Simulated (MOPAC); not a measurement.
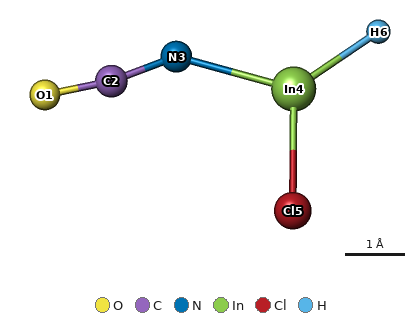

Fig. 1: The structure (ball-and-stick view, seen at a tilt; atoms are numbered from 1 in the order of the input). Sticks mark near contacts. Bond lengths as drawn: Cl–In 2.35 Å, C–N 1.22 Å, C–O 1.18 Å, H–In 1.84 Å and In–N 2.10 Å.

Run report: CHClInNO, frequency calculation

System: CHClInNO.
Method: PM6-D3H4, closed shell, dispersion D3H4 (MOPAC 23.2.5).

The geometry was optimised with PM6-D3H4.

**The program's output**
```
MOPAC v23.2.5
PM6-D3H4 CALCULATION RESULTS

 *  PM6-D3H4   - CORRECT DISPERSION AND HYDROGEN BOND TERMS USING THE D3H4 METHOD
 *  FORCE      - FORCE CALCULATION SPECIFIED
 *  THREADS=1  - MULTI-THREADING NOT USED
 *  AUX        - OUTPUT AUXILIARY INFORMATION
 *  THERMO     - THERMODYNAMIC QUANTITIES TO BE CALCULATED
FORCE THERMO(200,600,200) PM6-D3H4 AUX(PRECISION=6) T=10M THREADS=1
 CHClInNO
 O=C=[N][InH][Cl]
   ATOM   CHEMICAL          X               Y               Z
  NUMBER   SYMBOL      (ANGSTROMS)     (ANGSTROMS)     (ANGSTROMS)

     1       O          1.68647300  *  -2.41282600  *   0.12458900  *
     2       C          0.95899000  *  -1.50921300  *   0.32902300  *
     3       N          0.18780300  *  -0.65452100  *   0.73194100  *
     4      In         -0.78633700  *   1.08237000  *   0.05456400  *
     5      Cl         -0.10967500  *   1.37448100  *  -2.17764700  *
     6       H         -1.93094100  *   2.13283100  *   1.04461800  *

          CARTESIAN COORDINATES

    NO.       ATOM           X           Y           Z

     1         O          1.6865     -2.4128      0.1246
     2         C          0.9590     -1.5092      0.3290
     3         N          0.1878     -0.6545      0.7319
     4        In         -0.7863      1.0824      0.0546
     5        Cl         -0.1097      1.3745     -2.1776
     6         H         -1.9309      2.1328      1.0446

           Empirical Formula: C H N O In Cl  =     6 atoms

      MOLECULAR POINT GROUP   :   Cs

      RHF CALCULATION, NO. OF DOUBLY OCCUPIED LEVELS = 13

          HEAT OF FORMATION =     -20.262322 KCALS/MOLE

          CARTESIAN COORDINATE DERIVATIVES

   NUMBER  ATOM         X            Y            Z

     1       O      0.008252     0.002219    -0.000652
     2       C     -0.004840    -0.001627     0.000447
     3       N     -0.002479    -0.002061     0.000185
     4      In     -0.000836     0.002702     0.000941
     5      Cl      0.000149    -0.001160    -0.000220
     6       H     -0.000246    -0.000073    -0.000701

 DIPOLE           X         Y         Z       TOTAL
 POINT-CHG.     7.413     1.612    -0.001     7.586
 HYBRID        -2.296    -0.620     0.000     2.378
 SUM            5.117     0.993    -0.001     5.212

          GRADIENT NORM =   0.01100

          MOLECULAR WEIGHT =  193.30

          ROTATIONAL CONSTANTS IN CM(-1)

          A =    0.10653651   B =    0.04290812   C =    0.03058846

           PRINCIPAL MOMENTS OF INERTIA IN UNITS OF 10**(-40)*GRAM-CM**2

          A =      262.7527   B =      652.3882   C =      915.1409

          ORIENTATION OF MOLECULE IN FORCE CALCULATION

    NO.       ATOM         X         Y         Z

     1          O      -3.4319    1.0664    0.0000
     2          C      -2.2540    1.0664    0.0000
     3          N      -1.0521    1.2741    0.0000
     4         In       0.7643    0.2134   -0.0001
     5         Cl       0.1831   -2.0643    0.0003
     6          H       2.4489    0.9591   -0.0005

    FIRST DERIVATIVES WILL BE USED IN THE CALCULATION OF SECOND DERIVATIVES

          ESTIMATED TIME TO COMPLETE CALCULATION =        0.28 SECONDS

    FOR POINT-GROUP Cs   THERE ARE   2 UNIQUE SYMMETRY FUNCTIONS.

 STEP:   1 TIME =     0.00 SECS, INTEGRAL =      0.00 TIME LEFT:    599.99
 STEP:   2 TIME =     0.00 SECS, INTEGRAL =      0.01 TIME LEFT:    599.98
 STEP:   3 TIME =     0.00 SECS, INTEGRAL =      0.01 TIME LEFT:    599.98
 STEP:   4 TIME =     0.00 SECS, INTEGRAL =      0.02 TIME LEFT:    599.98
 STEP:   5 TIME =     0.00 SECS, INTEGRAL =      0.02 TIME LEFT:    599.98
 STEP:   6 TIME =     0.00 SECS, INTEGRAL =      0.02 TIME LEFT:    599.97
 STEP:   7 TIME =     0.00 SECS, INTEGRAL =      0.02 TIME LEFT:    599.97
 STEP:   8 TIME =     0.00 SECS, INTEGRAL =      0.03 TIME LEFT:    599.96
 STEP:   9 TIME =     0.00 SECS, INTEGRAL =      0.03 TIME LEFT:    599.96
 STEP:  10 TIME =     0.00 SECS, INTEGRAL =      0.04 TIME LEFT:    599.96
 STEP:  11 TIME =     0.00 SECS, INTEGRAL =      0.04 TIME LEFT:    599.95
 STEP:  12 TIME =     0.00 SECS, INTEGRAL =      0.04 TIME LEFT:    599.95
 STEP:  13 TIME =     0.00 SECS, INTEGRAL =      0.05 TIME LEFT:    599.95
 STEP:  14 TIME =     0.00 SECS, INTEGRAL =      0.05 TIME LEFT:    599.95
 STEP:  15 TIME =     0.00 SECS, INTEGRAL =      0.05 TIME LEFT:    599.95
 STEP:  16 TIME =     0.00 SECS, INTEGRAL =      0.05 TIME LEFT:    599.95
 STEP:  17 TIME =     0.00 SECS, INTEGRAL =      0.05 TIME LEFT:    599.94
 STEP:  18 TIME =     0.00 SECS, INTEGRAL =      0.05 TIME LEFT:    599.94

(To convert to Hartree/Bohr^2, multiply by (10^(-21) x N x a0^2)/(4.184 x 627.51) =  0.0642)

           FORCE MATRIX IN MILLIDYNES/ANGSTROM

                  O  1       C  2       N  3      In  4      Cl  5       H  6
 ------------------------------------------------------------------------------
     O    1  15.183483
     C    2  13.195085  26.034973
     N    3   2.289504  12.239286  16.695403
    In    4   0.266587   0.739325   3.204397   7.814483
    Cl    5   0.073941   0.187063   0.201517   2.933900   3.009494
     H    6   0.028530   0.042756   0.095014   3.806870   0.072257   3.756166

          HEAT OF FORMATION =     -20.262322 KCALS/MOLE

          ZERO POINT ENERGY      13.286 KCAL/MOL

           NORMAL COORDINATE ANALYSIS (Total motion = 1 Angstrom)

   Root No.       1         2         3         4         5         6         7         8

                 1 A'      1 A"      2 A'      2 A"      3 A'      4 A'      5 A'      3 A"

                  60.2      66.9     154.0     371.2     429.4     432.3     449.7     485.8

           1   -0.0786   -0.0000    0.1372   -0.0000   -0.0119    0.0164   -0.1485   -0.0000
           2    0.3097   -0.0000   -0.1447   -0.0000   -0.0246   -0.0129   -0.0972   -0.0000
           3   -0.0000   -0.1826    0.0000   -0.0018    0.0000   -0.0000    0.0000   -0.2231
           4   -0.0767    0.0000    0.1310    0.0000   -0.0093    0.0175   -0.1299    0.0000
           5    0.1276    0.0000    0.0988    0.0000    0.0595    0.0277    0.2342    0.0001
           6   -0.0000    0.0445   -0.0000    0.0081   -0.0000   -0.0000   -0.0000    0.5452
           7   -0.0535    0.0000    0.1101    0.0000   -0.0048    0.0174   -0.0943   -0.0000
           8   -0.0470    0.0001    0.3017    0.0000    0.0255   -0.0099    0.0996   -0.0000
           9    0.0000    0.3647   -0.0001    0.0406   -0.0000    0.0000   -0.0000   -0.1837
          10   -0.0477   -0.0000   -0.0680   -0.0000    0.0137   -0.0153    0.0414   -0.0000
          11   -0.0230   -0.0000   -0.0110   -0.0000    0.0085   -0.0618   -0.0260   -0.0000
          12    0.0000   -0.0327    0.0000   -0.0187   -0.0000    0.0000    0.0000   -0.0033
          13    0.2402    0.0000    0.0705    0.0000   -0.0253    0.0381    0.0094   -0.0000
          14   -0.0929    0.0000   -0.0472    0.0000   -0.0675    0.1833    0.0181   -0.0000
          15   -0.0000    0.0387   -0.0000    0.0167    0.0000   -0.0000   -0.0000   -0.0019
          16   -0.1055   -0.0000   -0.0035    0.0001   -0.3076   -0.3116    0.1678    0.0000
          17    0.1064   -0.0001   -0.1616    0.0001    0.7367    0.5993   -0.3052    0.0000
          18   -0.0000   -0.3367    0.0000    0.9141   -0.0001   -0.0001    0.0000    0.0428

   Root No.       9        10        11        12

                 6 A'      7 A'      8 A'      9 A'

                 608.9    1449.1    2260.4    2525.7

           1   -0.0845   -0.3985   -0.1956    0.0011
           2    0.1108   -0.0036    0.0027    0.0000
           3   -0.0000    0.0000    0.0000    0.0000
           4   -0.0710    0.0566    0.5314   -0.0033
           5   -0.3244   -0.0644    0.0268   -0.0004
           6    0.0001   -0.0000   -0.0000    0.0000
           7   -0.1107    0.4810   -0.2350    0.0025
           8    0.3215    0.0123   -0.0170    0.0001
           9   -0.0000   -0.0000    0.0000   -0.0000
          10    0.0324   -0.0089    0.0001   -0.0081
          11   -0.0234    0.0053   -0.0007   -0.0036
          12    0.0000    0.0000   -0.0000    0.0000
          13    0.0021    0.0001   -0.0001    0.0001
          14    0.0049    0.0010   -0.0014    0.0003
          15   -0.0000   -0.0000    0.0000    0.0000
          16   -0.0383   -0.0204    0.0346    0.8995
          17    0.1380    0.0106    0.0029    0.3989
          18   -0.0000    0.0000   -0.0000   -0.0001

           MASS-WEIGHTED COORDINATE ANALYSIS (NORMAL COORDINATES)

   Root No.       1         2         3         4         5         6         7         8

                 1 A'      1 A"      2 A'      2 A"      3 A'      4 A'      5 A'      3 A"

                  60.2      66.9     154.0     371.2     429.4     432.3     449.7     485.8

           1   -0.1456   -0.0000    0.3053   -0.0000   -0.0496    0.0442   -0.4158   -0.0000
           2    0.5735   -0.0001   -0.3221   -0.0000   -0.1025   -0.0348   -0.2722   -0.0001
           3   -0.0001   -0.4437    0.0000   -0.0074    0.0000   -0.0000    0.0001   -0.4055
           4   -0.1231    0.0000    0.2526    0.0000   -0.0336    0.0410   -0.3151    0.0001
           5    0.2047    0.0000    0.1906    0.0000    0.2148    0.0648    0.5682    0.0001
           6   -0.0000    0.0937   -0.0000    0.0292   -0.0000   -0.0000   -0.0001    0.8586
           7   -0.0926    0.0001    0.2293    0.0000   -0.0186    0.0440   -0.2471   -0.0000
           8   -0.0815    0.0001    0.6282    0.0000    0.0995   -0.0251    0.2609   -0.0000
           9    0.0000    0.8290   -0.0001    0.1588   -0.0000    0.0000   -0.0000   -0.3125
          10   -0.2367   -0.0000   -0.4053   -0.0000    0.1534   -0.1104    0.3107   -0.0000
          11   -0.1142   -0.0000   -0.0655   -0.0000    0.0944   -0.4469   -0.1951   -0.0000
          12    0.0000   -0.2128    0.0001   -0.2097   -0.0000    0.0001    0.0000   -0.0161
          13    0.6620    0.0000    0.2335    0.0000   -0.1572    0.1530    0.0390   -0.0000
          14   -0.2560    0.0000   -0.1563    0.0000   -0.4185    0.7371    0.0755   -0.0000
          15   -0.0000    0.1401   -0.0000    0.1039    0.0001   -0.0001   -0.0000   -0.0052
          16   -0.0490   -0.0000   -0.0020    0.0001   -0.3217   -0.2112    0.1180    0.0000
          17    0.0495   -0.0000   -0.0903    0.0001    0.7705    0.4063   -0.2145    0.0000
          18   -0.0000   -0.2053    0.0000    0.9587   -0.0001   -0.0000    0.0000    0.0195

   Root No.       9        10        11        12

                 6 A'      7 A'      8 A'      9 A'

                 608.9    1449.1    2260.4    2525.7

           1   -0.1818   -0.6571   -0.3574    0.0044
           2    0.2383   -0.0060    0.0049    0.0001
           3   -0.0000    0.0000    0.0000    0.0000
           4   -0.1323    0.0809    0.8414   -0.0114
           5   -0.6045   -0.0921    0.0424   -0.0016
           6    0.0001   -0.0000   -0.0001    0.0000
           7   -0.2226    0.7421   -0.4018    0.0095
           8    0.6468    0.0189   -0.0291    0.0003
           9   -0.0001   -0.0001    0.0000   -0.0000
          10    0.1866   -0.0394    0.0003   -0.0870
          11   -0.1351    0.0236   -0.0033   -0.0384
          12    0.0000    0.0000   -0.0000    0.0000
          13    0.0068    0.0003   -0.0002    0.0008
          14    0.0157    0.0025   -0.0039    0.0018
          15   -0.0000   -0.0000    0.0000    0.0000
          16   -0.0207   -0.0085    0.0158    0.9099
          17    0.0745    0.0044    0.0013    0.4035
          18   -0.0000    0.0000   -0.0000   -0.0001

          DESCRIPTION OF VIBRATIONS

 VIBRATION          1    1A'         ATOM PAIR     ENERGY CONTRIBUTION    RADIAL
 FREQUENCY            60.18         C 2 -- In4         +37.0% (413.2%)      0.4%
 TRANSITION DIPOLE   0.4323         C 2 -- N 3         +29.3% (367.3%)      0.4%
 TRAVEL (Ang.)       0.3115         N 3 -- In4         +14.3% (256.6%)     53.4%
 REDUCED MASS       11.5471         O 1 -- C 2         +12.2% (236.9%)      0.4%
 EFFECTIVE MASS    171.4944
 FORCE CONSTANT      0.0246

 VIBRATION          2    1A"         ATOM PAIR     ENERGY CONTRIBUTION    RADIAL
 FREQUENCY            66.93         N 3 -- In4         +39.3% (222.3%)      0.0%
 TRANSITION DIPOLE   0.9356         O 1 -- C 2         +28.8% (190.1%)      0.0%
 TRAVEL (Ang.)       0.3668         C 2 -- N 3         +21.7% (165.2%)      0.0%
 REDUCED MASS        7.4875         In4 -- H 6          +5.8% ( 85.2%)      0.0%
 EFFECTIVE MASS     40.4402
 FORCE CONSTANT      0.0198

 VIBRATION          3    2A'         ATOM PAIR     ENERGY CONTRIBUTION    RADIAL
 FREQUENCY           154.05         C 2 -- In4         +33.5% (343.2%)     63.7%
 TRANSITION DIPOLE   1.7470         N 3 -- In4         +23.3% (286.2%)      4.4%
 TRAVEL (Ang.)       0.2496         O 1 -- C 2         +20.9% (271.3%)      1.0%
 REDUCED MASS        7.0271         C 2 -- N 3         +19.4% (261.4%)      1.4%
 EFFECTIVE MASS     75.9655
 FORCE CONSTANT      0.0983

 VIBRATION          4    2A"         ATOM PAIR     ENERGY CONTRIBUTION    RADIAL
 FREQUENCY           371.17         In4 -- H 6         +97.9% ( 96.4%)      0.0%
 TRANSITION DIPOLE   0.3051         N 3 -- In4          +1.0% (  9.7%)      0.0%
 TRAVEL (Ang.)       0.4089         C 2 -- In4          +0.4% (  5.9%)      0.0%
 REDUCED MASS        1.0866         In4 -- Cl5          +0.3% (  5.6%)      0.0%
 EFFECTIVE MASS      2.4380
 FORCE CONSTANT      0.0882

 VIBRATION          5    3A'         ATOM PAIR     ENERGY CONTRIBUTION    RADIAL
 FREQUENCY           429.43         In4 -- H 6         +58.4% ( 82.9%)      3.8%
 TRANSITION DIPOLE   0.2628         In4 -- Cl5         +18.8% ( 47.0%)     91.6%
 TRAVEL (Ang.)       0.2762         C 2 -- In4          +7.6% ( 30.0%)     91.5%
 REDUCED MASS        2.0578         O 1 -- C 2          +6.9% ( 28.5%)      0.3%
 EFFECTIVE MASS     12.5979
 FORCE CONSTANT      0.2236

 VIBRATION          6    4A'         ATOM PAIR     ENERGY CONTRIBUTION    RADIAL
 FREQUENCY           432.34         In4 -- Cl5         +58.4% ( 89.7%)     99.9%
 TRANSITION DIPOLE   1.2737         In4 -- H 6         +21.5% ( 54.3%)      8.7%
 TRAVEL (Ang.)       0.0970         C 2 -- In4          +8.9% ( 35.0%)      0.0%
 REDUCED MASS       16.5882         N 3 -- In4          +6.7% ( 30.3%)      3.1%
 EFFECTIVE MASS     42.8326
 FORCE CONSTANT      1.8268

 VIBRATION          7    5A'         ATOM PAIR     ENERGY CONTRIBUTION    RADIAL
 FREQUENCY           449.74         C 2 -- In4         +34.0% (141.0%)     67.3%
 TRANSITION DIPOLE   1.2426         C 2 -- N 3         +27.1% (126.0%)      0.2%
 TRAVEL (Ang.)       0.1661         O 1 -- C 2         +21.5% (112.2%)      1.4%
 REDUCED MASS        5.4354         N 3 -- In4         +15.0% ( 93.5%)     97.6%
 EFFECTIVE MASS     23.5791
 FORCE CONSTANT      0.6477

 VIBRATION          8    3A"         ATOM PAIR     ENERGY CONTRIBUTION    RADIAL
 FREQUENCY           485.80         O 1 -- C 2         +39.4% ( 90.3%)      0.0%
 TRANSITION DIPOLE   2.3123         C 2 -- N 3         +33.7% ( 83.5%)      0.0%
 TRAVEL (Ang.)       0.1399         C 2 -- In4         +26.3% ( 73.8%)      0.0%
 REDUCED MASS        7.0945         N 3 -- In4          +0.6% ( 11.0%)      0.0%
 EFFECTIVE MASS     12.8287
 FORCE CONSTANT      0.9865

 VIBRATION          9    6A'         ATOM PAIR     ENERGY CONTRIBUTION    RADIAL
 FREQUENCY           608.90         C 2 -- N 3         +35.3% ( 92.8%)      1.0%
 TRANSITION DIPOLE   2.5899         N 3 -- In4         +22.8% ( 74.6%)     71.8%
 TRAVEL (Ang.)       0.1448         O 1 -- C 2         +20.8% ( 71.1%)      0.3%
 REDUCED MASS        5.2803         C 2 -- In4         +20.1% ( 70.0%)     10.0%
 EFFECTIVE MASS     16.7076
 FORCE CONSTANT      1.1534

 VIBRATION         10    7A'         ATOM PAIR     ENERGY CONTRIBUTION    RADIAL
 FREQUENCY          1449.05         N 3 -- In4         +37.1% ( 73.0%)     75.1%
 TRANSITION DIPOLE   2.4429         C 2 -- N 3         +32.3% ( 68.1%)    100.0%
 TRAVEL (Ang.)       0.0802         O 1 -- C 2         +29.7% ( 65.3%)     98.7%
 REDUCED MASS        7.2385         C 2 -- In4          +0.8% ( 10.7%)     77.8%
 EFFECTIVE MASS     14.9391
 FORCE CONSTANT      8.9550

 VIBRATION         11    8A'         ATOM PAIR     ENERGY CONTRIBUTION    RADIAL
 FREQUENCY          2260.40         C 2 -- N 3         +37.4% ( 88.6%)     98.7%
 TRANSITION DIPOLE  11.7697         O 1 -- C 2         +35.2% ( 86.0%)     99.9%
 TRAVEL (Ang.)       0.0668         C 2 -- In4         +24.3% ( 71.4%)     89.5%
 REDUCED MASS        6.6792         N 3 -- In4          +3.0% ( 25.3%)     68.8%
 EFFECTIVE MASS     12.8080
 FORCE CONSTANT     20.1070

 VIBRATION         12    9A'         ATOM PAIR     ENERGY CONTRIBUTION    RADIAL
 FREQUENCY          2525.66         In4 -- H 6         +99.9% (100.0%)    100.0%
 TRANSITION DIPOLE   0.8899
 TRAVEL (Ang.)       0.1635
 REDUCED MASS        0.9987
 EFFECTIVE MASS      1.2003
 FORCE CONSTANT      3.7533

      SYMMETRY NUMBER FOR POINT-GROUP Cs  =  1

          SYSTEM IS A GROUND STATE

 O=C=[N][InH][Cl]
 CHClInNO

          MOLECULE IS NOT LINEAR

          THERE ARE 12 GENUINE VIBRATIONS IN THIS SYSTEM
          THIS THERMODYNAMICS CALCULATION IS LIMITED TO
          MOLECULES WHICH HAVE NO INTERNAL ROTATIONS

                    CALCULATED THERMODYNAMIC PROPERTIES
                                          *
   TEMP. (K)   PARTITION FUNCTION   H.O.F.    ENTHALPY  HEAT CAPACITY ENTROPY
                                   KCAL/MOL   CAL/MOLE    CAL/K/MOL  CAL/K/MOL

 298.00  VIB.     0.5659D+02                  2388.5718    13.9267    16.0353
         ROT.     0.4468D+06                   888.2803     2.9808    28.8341
         INT.     0.2528D+08                  3276.8521    16.9075    44.8694
         TRA.     0.2598D+28                  1480.4672     4.9680    41.6803
         TOT.                      -20.262    4757.3192    21.8755    86.5497

 200.00  VIB.     0.1424D+02                  1157.6652    10.8874    11.0668
         ROT.     0.2457D+06                   596.1613     2.9808    27.6454
         INT.     0.3499D+07                  1753.8265    13.8682    38.7122
         TRA.     0.1429D+28                   993.6021     4.9680    39.6992
         TOT.                      -22.272    2747.4286    18.8362    78.4113

 400.00  VIB.     0.2113D+03                  3908.8522    15.7394    20.4098
         ROT.     0.6948D+06                  1192.3226     2.9808    29.7115
         INT.     0.1468D+09                  5101.1747    18.7202    50.1213
         TRA.     0.4040D+28                  1987.2043     4.9680    43.1428
         TOT.                      -17.931    7088.3790    23.6882    93.2641

 600.00  VIB.     0.1981D+04                  7290.8687    17.9061    27.2367
         ROT.     0.1276D+07                  1788.4838     2.9808    30.9201
         INT.     0.2528D+10                  9079.3526    20.8869    58.1569
         TRA.     0.7423D+28                  2980.8064     4.9680    45.1571
         TOT.                      -12.959   12060.1590    25.8549   103.3140

   *: NOTE: HEATS OF FORMATION ARE RELATIVE TO THE
            ELEMENTS IN THEIR STANDARD STATE AT 298K
              (=  Standard Enthalpy of Formation).

            Hvib:  Zero-point energy is not included.
                   frequencies of less than zero cm-1 are not included.
            Hrot = (3/2)RT
            Htra = (3/2)RT + pV = (5/2)RT

            Heat capacity is Cp, not Cv

           FORCE CONSTANT IN CARTESIAN COORDINATES (Millidynes/A)

    ATOM   CHEMICAL       X               Y               Z
   NUMBER   SYMBOL  FORCE CONSTANT  FORCE CONSTANT  FORCE CONSTANT

      1       O       15.173027        0.396165        0.373748
      2       C       25.900700        1.684566        1.232223
      3       N       16.622092        1.529457        0.244669
      4      In        6.404380        4.344190        0.425302
      5      Cl        0.254289        2.841620        0.034332
      6       H        3.155039        0.706997        0.075453

 *                    *
 * JOB ENDED NORMALLY *
 *                    *

 TOTAL JOB TIME:             0.10 SECONDS

 == MOPAC DONE ==
```

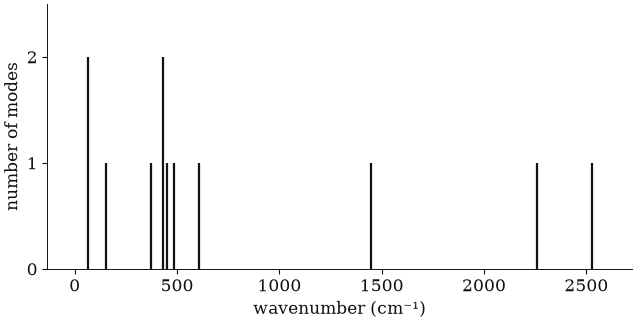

Fig. 2: Harmonic vibrational wavenumbers from the force constants; neighbouring modes closer than 11 cm⁻¹ are counted in one stick. 12 modes from 60 to 2526 cm⁻¹, none imaginary.

This output came from the following input.

**Input file (input.mop)**
```
FORCE THERMO(200,600,200) PM6-D3H4 AUX(PRECISION=6) T=10M THREADS=1
CHClInNO
O=C=[N][InH][Cl]
O      1.686473 1    -2.412826 1     0.124589 1
C      0.958990 1    -1.509213 1     0.329023 1
N      0.187803 1    -0.654521 1     0.731941 1
In    -0.786337 1     1.082370 1     0.054564 1
Cl    -0.109675 1     1.374481 1    -2.177647 1
H     -1.930941 1     2.132831 1     1.044618 1
```

Launch command:
```bash
mopac input.mop
```

**Summary**

- outcome: converged
- heat of formation: −20.26 kcal/mol
- basis functions: 26
- zero-point energy: 0.021172 hartree
- wavenumbers, lowest and highest: 60 and 2526 cm⁻¹
- hardware: 1 thread of Arm Neoverse V2, 128 GiB of memory available, shared host
- peak memory: 0.087 GiB

MOPAC's energies along a path are heats of formation.
